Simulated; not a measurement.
## BNH₄ClF: molecular dynamics (part 1 of 3)

BNH₄ClF, computed with RKS PBE-D4/def2-SVP.

It belongs to a series of runs on one base structure; here: dynamics from the highest image of the converged band. Figures and captions count atoms from 1; the log counts them from 0 in places.

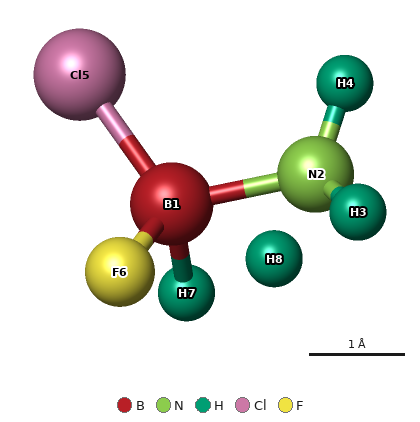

*The starting structure (ball-and-stick view, seen at a tilt; atoms are numbered from 1 in the order of the input).*

Bond lengths as drawn: B–Cl 1.81 Å, B–F 1.36 Å, B–H 1.44 Å, B–N 1.55 Å and H–N 1.02 to 1.03 Å.

**Input**
```yaml
crystal:
  periodic: [false, false, false]
  atoms:
    - { symbol: B, position_ang: [0.061247, -0.174282, 0.26018] }
    - { symbol: "N", position_ang: [0.093809, -0.223967, 1.81378] }
    - { symbol: H, position_ang: [-0.801841, -0.045526, 2.279381] }
    - { symbol: H, position_ang: [0.882482, 0.229546, 2.283727] }
    - { symbol: Cl, position_ang: [1.553427, 0.529971, -0.493538] }
    - { symbol: F, position_ang: [-1.143022, 0.157247, -0.272117] }
    - { symbol: H, position_ang: [0.190201, -1.594232, 0.061442] }
    - { symbol: H, position_ang: [0.202796, -1.392557, 1.067544] }
basis:
  gaussian: { orbitals: def2-SVP }
hamiltonian:
  xc: pbe
  dispersion: d4
md:
  timestep: 0.5
  n_steps: 200
  ensemble: nve
  temperature: 300.0
  initial_velocities: maxwell_boltzmann
  seed: 5255
```

Machine: 1 thread of Arm Neoverse V2, 24 GiB of memory available, shared host.

Command:
```bash
dft run input.yaml --threads 1 --pin off --max-ram 2048MiB --backend cpu --events-out ev --progress --plain --runs-dir out
```

**What the program printed**
```
Engine: dft, aarch64-unknown-linux-gnu
Functional definition: PBE
  parameter kappa = 0.804
  parameter beta = 0.06672455060314922
  exchange = pbe_x(kappa = kappa, mu = beta*pi^2/3)
  correlation = pbe_c(beta = beta)
901 factors; their error is unknown
mean field evaluation 1: about -17447.9218 eV, gradient 5.8e1 eV
mean field evaluation 2: about -17429.8016 eV, gradient 1.0e2 eV
mean field evaluation 4: about -17454.3687 eV, gradient 4.4e0 eV
mean field evaluation 8: about -17454.3646 eV, gradient 2.1e-1 eV
mean field evaluation 16: about -17454.3647 eV, gradient 1.3e-5 eV
mean field -17454.36474626 eV, -641.4360734317 hartree, gradient 1.3e-5 eV, S^2 0.000000; 0 other end points of the search recorded, 0 dependent functions left out
the calculation of the forces begins
reference -17454.36477498 eV, -641.4360744871 hartree; 21, 21 occupied and 59, 59 virtual orbitals, 901 factors
md step     0: t =     0.00 fs  T =   300.0 K  F+E_penalty+E_count = -17454.49992111 eV  E_kin = 0.232668 eV  conserved = -17454.26725311 eV  (27 SCF iters)
these checks for a lower state are left out or cut short: starts, cluster_reference, orbital_swaps, neighbouring_geometries, increment
901 factors; their error is unknown
mean field -17454.35615838 eV, -641.4357578331 hartree, gradient 1.3e-5 eV, S^2 0.000000; 0 other end points of the search recorded, 0 dependent functions left out
the calculation of the forces begins
reference -17454.35618703 eV, -641.4357588858 hartree; 21, 21 occupied and 59, 59 virtual orbitals, 901 factors
md step     1: t =     0.50 fs  T =   290.9 K  F+E_penalty+E_count = -17454.49272803 eV  E_kin = 0.225599 eV  conserved = -17454.26712943 eV  (31 SCF iters, 3 dispersion substeps)
[... from here on the SCF iterations and repeated set-up lines of each step are left out, up to the last step ...]
md step     2: t =     1.00 fs  T =   267.2 K  F+E_penalty+E_count = -17454.47397464 eV  E_kin = 0.207247 eV  conserved = -17454.26672751 eV  (31 SCF iters, 3 dispersion substeps)
md step     3: t =     1.50 fs  T =   236.8 K  F+E_penalty+E_count = -17454.44985556 eV  E_kin = 0.183654 eV  conserved = -17454.26620177 eV  (31 SCF iters, 3 dispersion substeps)
md step     4: t =     2.00 fs  T =   209.6 K  F+E_penalty+E_count = -17454.42839950 eV  E_kin = 0.162586 eV  conserved = -17454.26581382 eV  (31 SCF iters, 3 dispersion substeps)
md step     5: t =     2.50 fs  T =   193.1 K  F+E_penalty+E_count = -17454.41555499 eV  E_kin = 0.149794 eV  conserved = -17454.26576070 eV  (31 SCF iters, 3 dispersion substeps)
md step     6: t =     3.00 fs  T =   188.5 K  F+E_penalty+E_count = -17454.41222403 eV  E_kin = 0.146202 eV  conserved = -17454.26602176 eV  (31 SCF iters, 3 dispersion substeps)
md step     7: t =     3.50 fs  T =   191.0 K  F+E_penalty+E_count = -17454.41450209 eV  E_kin = 0.148119 eV  conserved = -17454.26638322 eV  (31 SCF iters, 3 dispersion substeps)
md step     8: t =     4.00 fs  T =   193.7 K  F+E_penalty+E_count = -17454.41680812 eV  E_kin = 0.150195 eV  conserved = -17454.26661267 eV  (30 SCF iters, 3 dispersion substeps)
md step     9: t =     4.50 fs  T =   191.9 K  F+E_penalty+E_count = -17454.41540691 eV  E_kin = 0.148802 eV  conserved = -17454.26660453 eV  (30 SCF iters, 3 dispersion substeps)
md step    10: t =     5.00 fs  T =   185.3 K  F+E_penalty+E_count = -17454.41013613 eV  E_kin = 0.143739 eV  conserved = -17454.26639731 eV  (31 SCF iters, 3 dispersion substeps)
md step    11: t =     5.50 fs  T =   177.7 K  F+E_penalty+E_count = -17454.40395134 eV  E_kin = 0.137843 eV  conserved = -17454.26610785 eV  (30 SCF iters, 3 dispersion substeps)
md step    12: t =     6.00 fs  T =   174.5 K  F+E_penalty+E_count = -17454.40117777 eV  E_kin = 0.135315 eV  conserved = -17454.26586245 eV  (30 SCF iters, 3 dispersion substeps)
md step    13: t =     6.50 fs  T =   180.2 K  F+E_penalty+E_count = -17454.40548931 eV  E_kin = 0.139730 eV  conserved = -17454.26575921 eV  (30 SCF iters, 3 dispersion substeps)
md step    14: t =     7.00 fs  T =   196.5 K  F+E_penalty+E_count = -17454.41826734 eV  E_kin = 0.152424 eV  conserved = -17454.26584343 eV  (30 SCF iters, 3 dispersion substeps)
md step    15: t =     7.50 fs  T =   221.7 K  F+E_penalty+E_count = -17454.43805139 eV  E_kin = 0.171972 eV  conserved = -17454.26607938 eV  (30 SCF iters, 3 dispersion substeps)
md step    16: t =     8.00 fs  T =   252.8 K  F+E_penalty+E_count = -17454.46242068 eV  E_kin = 0.196030 eV  conserved = -17454.26639096 eV  (30 SCF iters, 3 dispersion substeps)
md step    17: t =     8.50 fs  T =   286.9 K  F+E_penalty+E_count = -17454.48933080 eV  E_kin = 0.222532 eV  conserved = -17454.26679880 eV  (27 SCF iters, 3 dispersion substeps)
md step    18: t =     9.00 fs  T =   317.6 K  F+E_penalty+E_count = -17454.51334970 eV  E_kin = 0.246299 eV  conserved = -17454.26705053 eV  (30 SCF iters, 3 dispersion substeps)
md step    19: t =     9.50 fs  T =   340.2 K  F+E_penalty+E_count = -17454.53077549 eV  E_kin = 0.263859 eV  conserved = -17454.26691617 eV  (30 SCF iters, 3 dispersion substeps)
md step    20: t =    10.00 fs  T =   358.6 K  F+E_penalty+E_count = -17454.54449303 eV  E_kin = 0.278121 eV  conserved = -17454.26637223 eV  (30 SCF iters, 3 dispersion substeps)
md step    21: t =    10.50 fs  T =   384.1 K  F+E_penalty+E_count = -17454.56359921 eV  E_kin = 0.297911 eV  conserved = -17454.26568821 eV  (30 SCF iters, 3 dispersion substeps)
md step    22: t =    11.00 fs  T =   430.2 K  F+E_penalty+E_count = -17454.59892044 eV  E_kin = 0.333608 eV  conserved = -17454.26531206 eV  (30 SCF iters, 3 dispersion substeps)
md step    23: t =    11.50 fs  T =   503.9 K  F+E_penalty+E_count = -17454.65631207 eV  E_kin = 0.390788 eV  conserved = -17454.26552414 eV  (29 SCF iters, 3 dispersion substeps)
md step    24: t =    12.00 fs  T =   601.3 K  F+E_penalty+E_count = -17454.73254760 eV  E_kin = 0.466336 eV  conserved = -17454.26621136 eV  (29 SCF iters, 3 dispersion substeps)
md step    25: t =    12.50 fs  T =   709.2 K  F+E_penalty+E_count = -17454.81701538 eV  E_kin = 0.550031 eV  conserved = -17454.26698437 eV  (29 SCF iters, 3 dispersion substeps)
md step    26: t =    13.00 fs  T =   812.5 K  F+E_penalty+E_count = -17454.89763003 eV  E_kin = 0.630157 eV  conserved = -17454.26747290 eV  (28 SCF iters, 3 dispersion substeps)
md step    27: t =    13.50 fs  T =   901.4 K  F+E_penalty+E_count = -17454.96659704 eV  E_kin = 0.699065 eV  conserved = -17454.26753215 eV  (29 SCF iters, 3 dispersion substeps)
md step    28: t =    14.00 fs  T =   974.0 K  F+E_penalty+E_count = -17455.02260947 eV  E_kin = 0.755365 eV  conserved = -17454.26724451 eV  (29 SCF iters, 3 dispersion substeps)
md step    29: t =    14.50 fs  T =  1034.9 K  F+E_penalty+E_count = -17455.06941142 eV  E_kin = 0.802639 eV  conserved = -17454.26677245 eV  (29 SCF iters, 3 dispersion substeps)
md step    30: t =    15.00 fs  T =  1092.5 K  F+E_penalty+E_count = -17455.11359466 eV  E_kin = 0.847312 eV  conserved = -17454.26628280 eV  (29 SCF iters, 3 dispersion substeps)
md step    31: t =    15.50 fs  T =  1156.0 K  F+E_penalty+E_count = -17455.16249514 eV  E_kin = 0.896541 eV  conserved = -17454.26595381 eV  (30 SCF iters, 3 dispersion substeps)
md step    32: t =    16.00 fs  T =  1232.2 K  F+E_penalty+E_count = -17455.22158067 eV  E_kin = 0.955663 eV  conserved = -17454.26591809 eV  (30 SCF iters, 3 dispersion substeps)
md step    33: t =    16.50 fs  T =  1323.0 K  F+E_penalty+E_count = -17455.29238008 eV  E_kin = 1.026086 eV  conserved = -17454.26629402 eV  (29 SCF iters, 3 dispersion substeps)
md step    34: t =    17.00 fs  T =  1422.2 K  F+E_penalty+E_count = -17455.37008620 eV  E_kin = 1.102995 eV  conserved = -17454.26709133 eV  (30 SCF iters, 3 dispersion substeps)
md step    35: t =    17.50 fs  T =  1514.9 K  F+E_penalty+E_count = -17455.44289417 eV  E_kin = 1.174894 eV  conserved = -17454.26799999 eV  (29 SCF iters, 3 dispersion substeps)
md step    36: t =    18.00 fs  T =  1584.9 K  F+E_penalty+E_count = -17455.49765013 eV  E_kin = 1.229211 eV  conserved = -17454.26843908 eV  (27 SCF iters, 3 dispersion substeps)
md step    37: t =    18.50 fs  T =  1626.1 K  F+E_penalty+E_count = -17455.52907397 eV  E_kin = 1.261129 eV  conserved = -17454.26794494 eV  (28 SCF iters, 3 dispersion substeps)
md step    38: t =    19.00 fs  T =  1649.2 K  F+E_penalty+E_count = -17455.54586582 eV  E_kin = 1.279056 eV  conserved = -17454.26681007 eV  (28 SCF iters, 3 dispersion substeps)
md step    39: t =    19.50 fs  T =  1675.4 K  F+E_penalty+E_count = -17455.56547541 eV  E_kin = 1.299364 eV  conserved = -17454.26611122 eV  (28 SCF iters, 3 dispersion substeps)
md step    40: t =    20.00 fs  T =  1717.5 K  F+E_penalty+E_count = -17455.59851780 eV  E_kin = 1.332051 eV  conserved = -17454.26646647 eV  (27 SCF iters, 3 dispersion substeps)
md step    41: t =    20.50 fs  T =  1770.1 K  F+E_penalty+E_count = -17455.64006935 eV  E_kin = 1.372823 eV  conserved = -17454.26724616 eV  (27 SCF iters, 3 dispersion substeps)
md step    42: t =    21.00 fs  T =  1818.8 K  F+E_penalty+E_count = -17455.67820854 eV  E_kin = 1.410605 eV  conserved = -17454.26760391 eV  (27 SCF iters, 3 dispersion substeps)
md step    43: t =    21.50 fs  T =  1855.4 K  F+E_penalty+E_count = -17455.70642070 eV  E_kin = 1.438988 eV  conserved = -17454.26743222 eV  (27 SCF iters, 3 dispersion substeps)
md step    44: t =    22.00 fs  T =  1881.4 K  F+E_penalty+E_count = -17455.72621985 eV  E_kin = 1.459150 eV  conserved = -17454.26706974 eV  (28 SCF iters, 3 dispersion substeps)
md step    45: t =    22.50 fs  T =  1903.0 K  F+E_penalty+E_count = -17455.74263981 eV  E_kin = 1.475865 eV  conserved = -17454.26677444 eV  (28 SCF iters, 3 dispersion substeps)
md step    46: t =    23.00 fs  T =  1925.3 K  F+E_penalty+E_count = -17455.75980163 eV  E_kin = 1.493208 eV  conserved = -17454.26659355 eV  (28 SCF iters, 3 dispersion substeps)
md step    47: t =    23.50 fs  T =  1951.2 K  F+E_penalty+E_count = -17455.77980147 eV  E_kin = 1.513310 eV  conserved = -17454.26649144 eV  (29 SCF iters, 3 dispersion substeps)
md step    48: t =    24.00 fs  T =  1982.1 K  F+E_penalty+E_count = -17455.80374732 eV  E_kin = 1.537232 eV  conserved = -17454.26651486 eV  (29 SCF iters, 3 dispersion substeps)
md step    49: t =    24.50 fs  T =  2017.4 K  F+E_penalty+E_count = -17455.83136954 eV  E_kin = 1.564596 eV  conserved = -17454.26677392 eV  (29 SCF iters, 3 dispersion substeps)
md step    50: t =    25.00 fs  T =  2052.3 K  F+E_penalty+E_count = -17455.85893909 eV  E_kin = 1.591646 eV  conserved = -17454.26729327 eV  (29 SCF iters, 3 dispersion substeps)
md step    51: t =    25.50 fs  T =  2077.0 K  F+E_penalty+E_count = -17455.87868250 eV  E_kin = 1.610868 eV  conserved = -17454.26781440 eV  (29 SCF iters, 3 dispersion substeps)
md step    52: t =    26.00 fs  T =  2082.9 K  F+E_penalty+E_count = -17455.88325090 eV  E_kin = 1.615399 eV  conserved = -17454.26785154 eV  (28 SCF iters, 3 dispersion substeps)
md step    53: t =    26.50 fs  T =  2070.9 K  F+E_penalty+E_count = -17455.87319477 eV  E_kin = 1.606092 eV  conserved = -17454.26710304 eV  (28 SCF iters, 3 dispersion substeps)
md step    54: t =    27.00 fs  T =  2056.0 K  F+E_penalty+E_count = -17455.86058771 eV  E_kin = 1.594518 eV  conserved = -17454.26606969 eV  (28 SCF iters, 3 dispersion substeps)
md step    55: t =    27.50 fs  T =  2056.4 K  F+E_penalty+E_count = -17455.86077412 eV  E_kin = 1.594854 eV  conserved = -17454.26591974 eV  (28 SCF iters, 3 dispersion substeps)
md step    56: t =    28.00 fs  T =  2074.1 K  F+E_penalty+E_count = -17455.87566803 eV  E_kin = 1.608611 eV  conserved = -17454.26705668 eV  (27 SCF iters, 3 dispersion substeps)
md step    57: t =    28.50 fs  T =  2088.8 K  F+E_penalty+E_count = -17455.88839201 eV  E_kin = 1.619978 eV  conserved = -17454.26841405 eV  (27 SCF iters, 3 dispersion substeps)
md step    58: t =    29.00 fs  T =  2075.4 K  F+E_penalty+E_count = -17455.87835922 eV  E_kin = 1.609575 eV  conserved = -17454.26878461 eV  (28 SCF iters, 3 dispersion substeps)
md step    59: t =    29.50 fs  T =  2025.7 K  F+E_penalty+E_count = -17455.83906207 eV  E_kin = 1.571047 eV  conserved = -17454.26801457 eV  (28 SCF iters, 3 dispersion substeps)
md step    60: t =    30.00 fs  T =  1952.8 K  F+E_penalty+E_count = -17455.78127664 eV  E_kin = 1.514511 eV  conserved = -17454.26676540 eV  (28 SCF iters, 3 dispersion substeps)
md step    61: t =    30.50 fs  T =  1879.8 K  F+E_penalty+E_count = -17455.72365411 eV  E_kin = 1.457873 eV  conserved = -17454.26578147 eV  (28 SCF iters, 3 dispersion substeps)
md step    62: t =    31.00 fs  T =  1825.4 K  F+E_penalty+E_count = -17455.68113481 eV  E_kin = 1.415710 eV  conserved = -17454.26542513 eV  (28 SCF iters, 3 dispersion substeps)
md step    63: t =    31.50 fs  T =  1796.7 K  F+E_penalty+E_count = -17455.65909574 eV  E_kin = 1.393448 eV  conserved = -17454.26564750 eV  (28 SCF iters, 3 dispersion substeps)
md step    64: t =    32.00 fs  T =  1789.6 K  F+E_penalty+E_count = -17455.65416719 eV  E_kin = 1.387929 eV  conserved = -17454.26623869 eV  (28 SCF iters, 3 dispersion substeps)
md step    65: t =    32.50 fs  T =  1792.7 K  F+E_penalty+E_count = -17455.65738883 eV  E_kin = 1.390378 eV  conserved = -17454.26701065 eV  (28 SCF iters, 3 dispersion substeps)
md step    66: t =    33.00 fs  T =  1791.1 K  F+E_penalty+E_count = -17455.65688917 eV  E_kin = 1.389125 eV  conserved = -17454.26776369 eV  (28 SCF iters, 3 dispersion substeps)
md step    67: t =    33.50 fs  T =  1770.4 K  F+E_penalty+E_count = -17455.64117950 eV  E_kin = 1.373027 eV  conserved = -17454.26815235 eV  (28 SCF iters, 3 dispersion substeps)
md step    68: t =    34.00 fs  T =  1724.3 K  F+E_penalty+E_count = -17455.60506701 eV  E_kin = 1.337327 eV  conserved = -17454.26773980 eV  (28 SCF iters, 3 dispersion substeps)
md step    69: t =    34.50 fs  T =  1662.9 K  F+E_penalty+E_count = -17455.55612986 eV  E_kin = 1.289698 eV  conserved = -17454.26643225 eV  (28 SCF iters, 3 dispersion substeps)
md step    70: t =    35.00 fs  T =  1611.7 K  F+E_penalty+E_count = -17455.51500261 eV  E_kin = 1.249963 eV  conserved = -17454.26503988 eV  (28 SCF iters, 3 dispersion substeps)
md step    71: t =    35.50 fs  T =  1595.9 K  F+E_penalty+E_count = -17455.50260032 eV  E_kin = 1.237750 eV  conserved = -17454.26485033 eV  (29 SCF iters, 3 dispersion substeps)
md step    72: t =    36.00 fs  T =  1618.9 K  F+E_penalty+E_count = -17455.52168132 eV  E_kin = 1.255585 eV  conserved = -17454.26609667 eV  (28 SCF iters, 3 dispersion substeps)
md step    73: t =    36.50 fs  T =  1658.1 K  F+E_penalty+E_count = -17455.55361032 eV  E_kin = 1.285974 eV  conserved = -17454.26763613 eV  (28 SCF iters, 3 dispersion substeps)
md step    74: t =    37.00 fs  T =  1684.1 K  F+E_penalty+E_count = -17455.57453263 eV  E_kin = 1.306134 eV  conserved = -17454.26839892 eV  (28 SCF iters, 3 dispersion substeps)
md step    75: t =    37.50 fs  T =  1680.6 K  F+E_penalty+E_count = -17455.57160579 eV  E_kin = 1.303376 eV  conserved = -17454.26822951 eV  (28 SCF iters, 3 dispersion substeps)
md step    76: t =    38.00 fs  T =  1649.1 K  F+E_penalty+E_count = -17455.54649858 eV  E_kin = 1.279008 eV  conserved = -17454.26749028 eV  (28 SCF iters, 3 dispersion substeps)
md step    77: t =    38.50 fs  T =  1603.7 K  F+E_penalty+E_count = -17455.51036791 eV  E_kin = 1.243799 eV  conserved = -17454.26656887 eV  (28 SCF iters, 3 dispersion substeps)
md step    78: t =    39.00 fs  T =  1562.4 K  F+E_penalty+E_count = -17455.47747207 eV  E_kin = 1.211701 eV  conserved = -17454.26577147 eV  (28 SCF iters, 3 dispersion substeps)
md step    79: t =    39.50 fs  T =  1540.4 K  F+E_penalty+E_count = -17455.46006236 eV  E_kin = 1.194674 eV  conserved = -17454.26538822 eV  (29 SCF iters, 3 dispersion substeps)
md step    80: t =    40.00 fs  T =  1545.1 K  F+E_penalty+E_count = -17455.46397910 eV  E_kin = 1.198331 eV  conserved = -17454.26564762 eV  (28 SCF iters, 3 dispersion substeps)
md step    81: t =    40.50 fs  T =  1571.3 K  F+E_penalty+E_count = -17455.48521188 eV  E_kin = 1.218672 eV  conserved = -17454.26653967 eV  (29 SCF iters, 3 dispersion substeps)
md step    82: t =    41.00 fs  T =  1601.9 K  F+E_penalty+E_count = -17455.51004621 eV  E_kin = 1.242357 eV  conserved = -17454.26768941 eV  (28 SCF iters, 3 dispersion substeps)
md step    83: t =    41.50 fs  T =  1615.2 K  F+E_penalty+E_count = -17455.52109957 eV  E_kin = 1.252675 eV  conserved = -17454.26842505 eV  (28 SCF iters, 3 dispersion substeps)
md step    84: t =    42.00 fs  T =  1598.6 K  F+E_penalty+E_count = -17455.50790367 eV  E_kin = 1.239792 eV  conserved = -17454.26811165 eV  (28 SCF iters, 3 dispersion substeps)
md step    85: t =    42.50 fs  T =  1559.3 K  F+E_penalty+E_count = -17455.47612203 eV  E_kin = 1.209354 eV  conserved = -17454.26676767 eV  (28 SCF iters, 3 dispersion substeps)
md step    86: t =    43.00 fs  T =  1522.6 K  F+E_penalty+E_count = -17455.44632653 eV  E_kin = 1.180872 eV  conserved = -17454.26545482 eV  (28 SCF iters, 3 dispersion substeps)
```

Run time: the PBE-D4/def2-SVP dynamics run behind this (8 atoms in its input) needed 5.5 min of wall time on one thread of Arm Neoverse V2. The machine was shared with other jobs. The program was a development build.
